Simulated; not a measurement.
**Run report: GeNH5Cl2O, molecular dynamics (part 1 of 3)**

- system: GeNH5Cl2O
- method: RKS PBE/def2-SVP

It belongs to a series of runs on one base structure; here: dynamics from the highest image of the converged band. Figures and captions count atoms from 1; the log counts them from 0 in places.

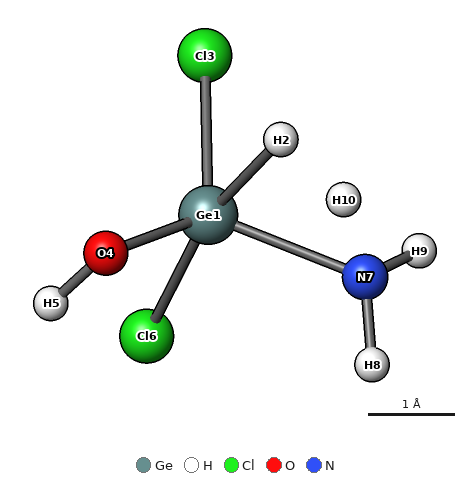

*The input geometry (ball-and-stick view, seen at a tilt; atoms are numbered from 1 in the order of the input). Sticks mark near contacts.*

Bond lengths as drawn: Cl–Ge 2.18 to 2.24 Å, Ge–H 1.87 Å, Ge–N 1.98 Å, Ge–O 1.79 Å, H–N 1.03 Å and H–O 0.98 Å.

**Input file**
```yaml
crystal:
  periodic: [false, false, false]
  atoms:
    - { symbol: Ge, position_ang: [0.319618, -0.200027, -0.099518] }
    - { symbol: H, position_ang: [0.840195, 0.483748, 1.555742] }
    - { symbol: Cl, position_ang: [2.123498, 0.633196, -0.999921] }
    - { symbol: O, position_ang: [-1.180287, 0.727044, 0.198476] }
    - { symbol: H, position_ang: [-1.771256, 0.519684, -0.557236] }
    - { symbol: Cl, position_ang: [-0.448004, -1.399814, -1.828548] }
    - { symbol: "N", position_ang: [0.712077, -1.710611, 1.123961] }
    - { symbol: H, position_ang: [-0.029636, -2.421498, 1.229925] }
    - { symbol: H, position_ang: [1.59524, -2.191587, 0.890249] }
    - { symbol: H, position_ang: [0.838355, -0.544235, 1.762968] }
basis:
  gaussian: { orbitals: def2-SVP }
hamiltonian:
  xc: pbe
md:
  timestep: 0.5
  n_steps: 200
  ensemble: nve
  temperature: 300.0
  initial_velocities: maxwell_boltzmann
  seed: 9422
```

Launch command:
```bash
dft run input.yaml --threads 4 --pin off --max-ram 5120MiB --backend cpu --events-out ev --progress --plain --runs-dir out
```

**What the program printed**
```
Engine: dft, aarch64-unknown-linux-gnu
Functional definition: PBE
  parameter kappa = 0.804
  parameter beta = 0.06672455060314922
  exchange = pbe_x(kappa = kappa, mu = beta*pi^2/3)
  correlation = pbe_c(beta = beta)
1346 factors; their error is unknown
mean field evaluation 1: about -85131.3393 eV, gradient 7.9e1 eV
mean field evaluation 2: about -85060.4888 eV, gradient 1.9e2 eV
mean field evaluation 4: about -85141.9031 eV, gradient 2.1e1 eV
mean field evaluation 8: about -85142.7856 eV, gradient 1.1e-1 eV
mean field evaluation 16: about -85142.7107 eV, gradient 2.2e-3 eV
mean field -85142.71074407 eV, -3128.9369080424 hartree, gradient 2.2e-5 eV, S^2 0.000000; 0 other end points of the search recorded, 0 dependent functions left out
the calculation of the forces begins
reference -85142.71077793 eV, -3128.9369092867 hartree; 43, 43 occupied and 78, 78 virtual orbitals, 1346 factors
md step     0: t =     0.00 fs  T =   300.0 K  F+E_penalty+E_count = -85142.71074407 eV  E_kin = 0.310224 eV  conserved = -85142.40052007 eV  (30 SCF iters)
these checks for a lower state are left out or cut short: starts, cluster_reference, orbital_swaps, neighbouring_geometries, increment
1346 factors; their error is unknown
mean field -85142.70416780 eV, -3128.9366663690 hartree, gradient 1.2e-5 eV, S^2 0.000000; 0 other end points of the search recorded, 0 dependent functions left out
the calculation of the forces begins
reference -85142.70420157 eV, -3128.9366676098 hartree; 43, 43 occupied and 78, 78 virtual orbitals, 1346 factors
md step     1: t =     0.50 fs  T =   293.7 K  F+E_penalty+E_count = -85142.70416780 eV  E_kin = 0.303757 eV  conserved = -85142.40041121 eV  (33 SCF iters)
[... from here on the SCF iterations and repeated set-up lines of each step are left out, up to the last step ...]
md step     2: t =     1.00 fs  T =   277.8 K  F+E_penalty+E_count = -85142.68730481 eV  E_kin = 0.287309 eV  conserved = -85142.39999579 eV  (32 SCF iters)
md step     3: t =     1.50 fs  T =   258.5 K  F+E_penalty+E_count = -85142.66679894 eV  E_kin = 0.267344 eV  conserved = -85142.39945518 eV  (32 SCF iters)
md step     4: t =     2.00 fs  T =   243.7 K  F+E_penalty+E_count = -85142.65109096 eV  E_kin = 0.252005 eV  conserved = -85142.39908577 eV  (31 SCF iters)
md step     5: t =     2.50 fs  T =   238.7 K  F+E_penalty+E_count = -85142.64595492 eV  E_kin = 0.246860 eV  conserved = -85142.39909446 eV  (31 SCF iters)
md step     6: t =     3.00 fs  T =   243.7 K  F+E_penalty+E_count = -85142.65142550 eV  E_kin = 0.251994 eV  conserved = -85142.39943186 eV  (32 SCF iters)
md step     7: t =     3.50 fs  T =   254.0 K  F+E_penalty+E_count = -85142.66250955 eV  E_kin = 0.262664 eV  conserved = -85142.39984574 eV  (31 SCF iters)
md step     8: t =     4.00 fs  T =   263.8 K  F+E_penalty+E_count = -85142.67292248 eV  E_kin = 0.272832 eV  conserved = -85142.40009033 eV  (32 SCF iters)
md step     9: t =     4.50 fs  T =   269.6 K  F+E_penalty+E_count = -85142.67883875 eV  E_kin = 0.278765 eV  conserved = -85142.40007344 eV  (32 SCF iters)
md step    10: t =     5.00 fs  T =   271.4 K  F+E_penalty+E_count = -85142.68046242 eV  E_kin = 0.280621 eV  conserved = -85142.39984187 eV  (32 SCF iters)
md step    11: t =     5.50 fs  T =   272.6 K  F+E_penalty+E_count = -85142.68142756 eV  E_kin = 0.281922 eV  conserved = -85142.39950542 eV  (32 SCF iters)
md step    12: t =     6.00 fs  T =   278.5 K  F+E_penalty+E_count = -85142.68712034 eV  E_kin = 0.287942 eV  conserved = -85142.39917790 eV  (33 SCF iters)
md step    13: t =     6.50 fs  T =   293.9 K  F+E_penalty+E_count = -85142.70282464 eV  E_kin = 0.303865 eV  conserved = -85142.39896005 eV  (31 SCF iters)
md step    14: t =     7.00 fs  T =   322.1 K  F+E_penalty+E_count = -85142.73205079 eV  E_kin = 0.333116 eV  conserved = -85142.39893483 eV  (30 SCF iters)
md step    15: t =     7.50 fs  T =   363.7 K  F+E_penalty+E_count = -85142.77522450 eV  E_kin = 0.376083 eV  conserved = -85142.39914111 eV  (30 SCF iters)
md step    16: t =     8.00 fs  T =   415.4 K  F+E_penalty+E_count = -85142.82909787 eV  E_kin = 0.429549 eV  conserved = -85142.39954855 eV  (31 SCF iters)
md step    17: t =     8.50 fs  T =   471.2 K  F+E_penalty+E_count = -85142.88730921 eV  E_kin = 0.487270 eV  conserved = -85142.40003873 eV  (30 SCF iters)
md step    18: t =     9.00 fs  T =   524.0 K  F+E_penalty+E_count = -85142.94230443 eV  E_kin = 0.541878 eV  conserved = -85142.40042642 eV  (30 SCF iters)
md step    19: t =     9.50 fs  T =   568.3 K  F+E_penalty+E_count = -85142.98823165 eV  E_kin = 0.587701 eV  conserved = -85142.40053086 eV  (28 SCF iters)
md step    20: t =    10.00 fs  T =   602.9 K  F+E_penalty+E_count = -85143.02368918 eV  E_kin = 0.623411 eV  conserved = -85142.40027792 eV  (30 SCF iters)
md step    21: t =    10.50 fs  T =   631.4 K  F+E_penalty+E_count = -85143.05272671 eV  E_kin = 0.652935 eV  conserved = -85142.39979146 eV  (30 SCF iters)
md step    22: t =    11.00 fs  T =   661.0 K  F+E_penalty+E_count = -85143.08284419 eV  E_kin = 0.683479 eV  conserved = -85142.39936551 eV  (30 SCF iters)
md step    23: t =    11.50 fs  T =   697.5 K  F+E_penalty+E_count = -85143.12053128 eV  E_kin = 0.721255 eV  conserved = -85142.39927620 eV  (31 SCF iters)
md step    24: t =    12.00 fs  T =   742.3 K  F+E_penalty+E_count = -85143.16716089 eV  E_kin = 0.767592 eV  conserved = -85142.39956862 eV  (30 SCF iters)
md step    25: t =    12.50 fs  T =   791.3 K  F+E_penalty+E_count = -85143.21827816 eV  E_kin = 0.818237 eV  conserved = -85142.40004109 eV  (31 SCF iters)
md step    26: t =    13.00 fs  T =   837.6 K  F+E_penalty+E_count = -85143.26654934 eV  E_kin = 0.866121 eV  conserved = -85142.40042865 eV  (30 SCF iters)
md step    27: t =    13.50 fs  T =   875.4 K  F+E_penalty+E_count = -85143.30579142 eV  E_kin = 0.905218 eV  conserved = -85142.40057292 eV  (30 SCF iters)
md step    28: t =    14.00 fs  T =   902.3 K  F+E_penalty+E_count = -85143.33351379 eV  E_kin = 0.933055 eV  conserved = -85142.40045911 eV  (30 SCF iters)
md step    29: t =    14.50 fs  T =   919.8 K  F+E_penalty+E_count = -85143.35128761 eV  E_kin = 0.951124 eV  conserved = -85142.40016379 eV  (30 SCF iters)
md step    30: t =    15.00 fs  T =   932.0 K  F+E_penalty+E_count = -85143.36359310 eV  E_kin = 0.963784 eV  conserved = -85142.39980889 eV  (30 SCF iters)
md step    31: t =    15.50 fs  T =   944.2 K  F+E_penalty+E_count = -85143.37588820 eV  E_kin = 0.976361 eV  conserved = -85142.39952713 eV  (30 SCF iters)
md step    32: t =    16.00 fs  T =   960.3 K  F+E_penalty+E_count = -85143.39249528 eV  E_kin = 0.993074 eV  conserved = -85142.39942118 eV  (30 SCF iters)
md step    33: t =    16.50 fs  T =   982.0 K  F+E_penalty+E_count = -85143.41498151 eV  E_kin = 1.015458 eV  conserved = -85142.39952397 eV  (30 SCF iters)
md step    34: t =    17.00 fs  T =  1007.5 K  F+E_penalty+E_count = -85143.44165097 eV  E_kin = 1.041862 eV  conserved = -85142.39978906 eV  (30 SCF iters)
md step    35: t =    17.50 fs  T =  1033.0 K  F+E_penalty+E_count = -85143.46828929 eV  E_kin = 1.068174 eV  conserved = -85142.40011519 eV  (31 SCF iters)
md step    36: t =    18.00 fs  T =  1053.5 K  F+E_penalty+E_count = -85143.48980497 eV  E_kin = 1.089432 eV  conserved = -85142.40037346 eV  (31 SCF iters)
md step    37: t =    18.50 fs  T =  1065.6 K  F+E_penalty+E_count = -85143.50229936 eV  E_kin = 1.101864 eV  conserved = -85142.40043506 eV  (31 SCF iters)
md step    38: t =    19.00 fs  T =  1068.4 K  F+E_penalty+E_count = -85143.50504280 eV  E_kin = 1.104815 eV  conserved = -85142.40022756 eV  (29 SCF iters)
md step    39: t =    19.50 fs  T =  1065.3 K  F+E_penalty+E_count = -85143.50146551 eV  E_kin = 1.101653 eV  conserved = -85142.39981220 eV  (31 SCF iters)
md step    40: t =    20.00 fs  T =  1062.4 K  F+E_penalty+E_count = -85143.49805455 eV  E_kin = 1.098645 eV  conserved = -85142.39940972 eV  (30 SCF iters)
md step    41: t =    20.50 fs  T =  1065.4 K  F+E_penalty+E_count = -85143.50094601 eV  E_kin = 1.101666 eV  conserved = -85142.39927999 eV  (30 SCF iters)
md step    42: t =    21.00 fs  T =  1075.9 K  F+E_penalty+E_count = -85143.51207363 eV  E_kin = 1.112562 eV  conserved = -85142.39951143 eV  (30 SCF iters)
md step    43: t =    21.50 fs  T =  1090.8 K  F+E_penalty+E_count = -85143.52790159 eV  E_kin = 1.127970 eV  conserved = -85142.39993173 eV  (30 SCF iters)
md step    44: t =    22.00 fs  T =  1104.1 K  F+E_penalty+E_count = -85143.54197988 eV  E_kin = 1.141728 eV  conserved = -85142.40025197 eV  (31 SCF iters)
md step    45: t =    22.50 fs  T =  1111.1 K  F+E_penalty+E_count = -85143.54924300 eV  E_kin = 1.148947 eV  conserved = -85142.40029638 eV  (32 SCF iters)
md step    46: t =    23.00 fs  T =  1110.8 K  F+E_penalty+E_count = -85143.54871737 eV  E_kin = 1.148617 eV  conserved = -85142.40009992 eV  (31 SCF iters)
md step    47: t =    23.50 fs  T =  1105.6 K  F+E_penalty+E_count = -85143.54312256 eV  E_kin = 1.143292 eV  conserved = -85142.39983076 eV  (31 SCF iters)
md step    48: t =    24.00 fs  T =  1099.3 K  F+E_penalty+E_count = -85143.53644178 eV  E_kin = 1.136804 eV  conserved = -85142.39963760 eV  (31 SCF iters)
md step    49: t =    24.50 fs  T =  1094.8 K  F+E_penalty+E_count = -85143.53166473 eV  E_kin = 1.132103 eV  conserved = -85142.39956223 eV  (32 SCF iters)
md step    50: t =    25.00 fs  T =  1093.2 K  F+E_penalty+E_count = -85143.53006222 eV  E_kin = 1.130503 eV  conserved = -85142.39955944 eV  (32 SCF iters)
md step    51: t =    25.50 fs  T =  1094.9 K  F+E_penalty+E_count = -85143.53174595 eV  E_kin = 1.132164 eV  conserved = -85142.39958154 eV  (31 SCF iters)
md step    52: t =    26.00 fs  T =  1099.3 K  F+E_penalty+E_count = -85143.53635695 eV  E_kin = 1.136730 eV  conserved = -85142.39962651 eV  (31 SCF iters)
md step    53: t =    26.50 fs  T =  1105.7 K  F+E_penalty+E_count = -85143.54313878 eV  E_kin = 1.143416 eV  conserved = -85142.39972270 eV  (31 SCF iters)
md step    54: t =    27.00 fs  T =  1112.8 K  F+E_penalty+E_count = -85143.55059189 eV  E_kin = 1.150717 eV  conserved = -85142.39987499 eV  (31 SCF iters)
md step    55: t =    27.50 fs  T =  1118.3 K  F+E_penalty+E_count = -85143.55648479 eV  E_kin = 1.156462 eV  conserved = -85142.40002257 eV  (32 SCF iters)
md step    56: t =    28.00 fs  T =  1120.6 K  F+E_penalty+E_count = -85143.55880270 eV  E_kin = 1.158747 eV  conserved = -85142.40005591 eV  (32 SCF iters)
md step    57: t =    28.50 fs  T =  1119.3 K  F+E_penalty+E_count = -85143.55733843 eV  E_kin = 1.157435 eV  conserved = -85142.39990295 eV  (29 SCF iters)
md step    58: t =    29.00 fs  T =  1117.0 K  F+E_penalty+E_count = -85143.55464976 eV  E_kin = 1.155025 eV  conserved = -85142.39962482 eV  (32 SCF iters)
md step    59: t =    29.50 fs  T =  1117.6 K  F+E_penalty+E_count = -85143.55505878 eV  E_kin = 1.155653 eV  conserved = -85142.39940594 eV  (32 SCF iters)
md step    60: t =    30.00 fs  T =  1124.2 K  F+E_penalty+E_count = -85143.56192299 eV  E_kin = 1.162520 eV  conserved = -85142.39940302 eV  (31 SCF iters)
md step    61: t =    30.50 fs  T =  1137.0 K  F+E_penalty+E_count = -85143.57534210 eV  E_kin = 1.175739 eV  conserved = -85142.39960350 eV  (31 SCF iters)
md step    62: t =    31.00 fs  T =  1153.1 K  F+E_penalty+E_count = -85143.59228815 eV  E_kin = 1.192427 eV  conserved = -85142.39986088 eV  (32 SCF iters)
md step    63: t =    31.50 fs  T =  1168.9 K  F+E_penalty+E_count = -85143.60873154 eV  E_kin = 1.208696 eV  conserved = -85142.40003542 eV  (32 SCF iters)
md step    64: t =    32.00 fs  T =  1181.4 K  F+E_penalty+E_count = -85143.62177688 eV  E_kin = 1.221704 eV  conserved = -85142.40007257 eV  (32 SCF iters)
md step    65: t =    32.50 fs  T =  1190.1 K  F+E_penalty+E_count = -85143.63062524 eV  E_kin = 1.230644 eV  conserved = -85142.39998098 eV  (32 SCF iters)
md step    66: t =    33.00 fs  T =  1196.0 K  F+E_penalty+E_count = -85143.63654023 eV  E_kin = 1.236741 eV  conserved = -85142.39979946 eV  (31 SCF iters)
md step    67: t =    33.50 fs  T =  1201.7 K  F+E_penalty+E_count = -85143.64225396 eV  E_kin = 1.242664 eV  conserved = -85142.39959005 eV  (31 SCF iters)
md step    68: t =    34.00 fs  T =  1210.3 K  F+E_penalty+E_count = -85143.65097970 eV  E_kin = 1.251553 eV  conserved = -85142.39942628 eV  (31 SCF iters)
md step    69: t =    34.50 fs  T =  1224.1 K  F+E_penalty+E_count = -85143.66522867 eV  E_kin = 1.265855 eV  conserved = -85142.39937318 eV  (31 SCF iters)
md step    70: t =    35.00 fs  T =  1243.9 K  F+E_penalty+E_count = -85143.68576761 eV  E_kin = 1.286302 eV  conserved = -85142.39946578 eV  (30 SCF iters)
md step    71: t =    35.50 fs  T =  1268.1 K  F+E_penalty+E_count = -85143.71106090 eV  E_kin = 1.311365 eV  conserved = -85142.39969584 eV  (30 SCF iters)
md step    72: t =    36.00 fs  T =  1293.4 K  F+E_penalty+E_count = -85143.73743504 eV  E_kin = 1.337433 eV  conserved = -85142.40000244 eV  (31 SCF iters)
md step    73: t =    36.50 fs  T =  1315.0 K  F+E_penalty+E_count = -85143.76012181 eV  E_kin = 1.359857 eV  conserved = -85142.40026447 eV  (31 SCF iters)
md step    74: t =    37.00 fs  T =  1329.6 K  F+E_penalty+E_count = -85143.77520575 eV  E_kin = 1.374878 eV  conserved = -85142.40032799 eV  (31 SCF iters)
md step    75: t =    37.50 fs  T =  1336.3 K  F+E_penalty+E_count = -85143.78197203 eV  E_kin = 1.381878 eV  conserved = -85142.40009409 eV  (30 SCF iters)
md step    76: t =    38.00 fs  T =  1339.0 K  F+E_penalty+E_count = -85143.78426034 eV  E_kin = 1.384618 eV  conserved = -85142.39964248 eV  (29 SCF iters)
md step    77: t =    38.50 fs  T =  1344.0 K  F+E_penalty+E_count = -85143.78908458 eV  E_kin = 1.389833 eV  conserved = -85142.39925192 eV  (31 SCF iters)
md step    78: t =    39.00 fs  T =  1356.9 K  F+E_penalty+E_count = -85143.80238301 eV  E_kin = 1.403166 eV  conserved = -85142.39921682 eV  (29 SCF iters)
md step    79: t =    39.50 fs  T =  1378.1 K  F+E_penalty+E_count = -85143.82469408 eV  E_kin = 1.425113 eV  conserved = -85142.39958101 eV  (30 SCF iters)
md step    80: t =    40.00 fs  T =  1402.6 K  F+E_penalty+E_count = -85143.85051518 eV  E_kin = 1.450424 eV  conserved = -85142.40009154 eV  (30 SCF iters)
md step    81: t =    40.50 fs  T =  1423.1 K  F+E_penalty+E_count = -85143.87201632 eV  E_kin = 1.471593 eV  conserved = -85142.40042314 eV  (31 SCF iters)
md step    82: t =    41.00 fs  T =  1434.6 K  F+E_penalty+E_count = -85143.88393416 eV  E_kin = 1.483517 eV  conserved = -85142.40041688 eV  (31 SCF iters)
md step    83: t =    41.50 fs  T =  1437.0 K  F+E_penalty+E_count = -85143.88610835 eV  E_kin = 1.485976 eV  conserved = -85142.40013270 eV  (30 SCF iters)
md step    84: t =    42.00 fs  T =  1434.1 K  F+E_penalty+E_count = -85143.88273826 eV  E_kin = 1.482992 eV  conserved = -85142.39974651 eV  (31 SCF iters)
md step    85: t =    42.50 fs  T =  1431.5 K  F+E_penalty+E_count = -85143.87973719 eV  E_kin = 1.480301 eV  conserved = -85142.39943611 eV  (31 SCF iters)
md step    86: t =    43.00 fs  T =  1433.8 K  F+E_penalty+E_count = -85143.88194830 eV  E_kin = 1.482635 eV  conserved = -85142.39931342 eV  (31 SCF iters)
md step    87: t =    43.50 fs  T =  1442.7 K  F+E_penalty+E_count = -85143.89131200 eV  E_kin = 1.491901 eV  conserved = -85142.39941063 eV  (30 SCF iters)
md step    88: t =    44.00 fs  T =  1457.0 K  F+E_penalty+E_count = -85143.90630920 eV  E_kin = 1.506623 eV  conserved = -85142.39968639 eV  (30 SCF iters)
md step    89: t =    44.50 fs  T =  1472.4 K  F+E_penalty+E_count = -85143.92261258 eV  E_kin = 1.522571 eV  conserved = -85142.40004161 eV  (30 SCF iters)
```

The PBE/def2-SVP dynamics run behind this (10 atoms in its input) needed 3.5 min of wall time on 4 threads of Arm Neoverse V2, with a peak memory of 0.19 GiB. The host was shared with other jobs. The program was a development build.
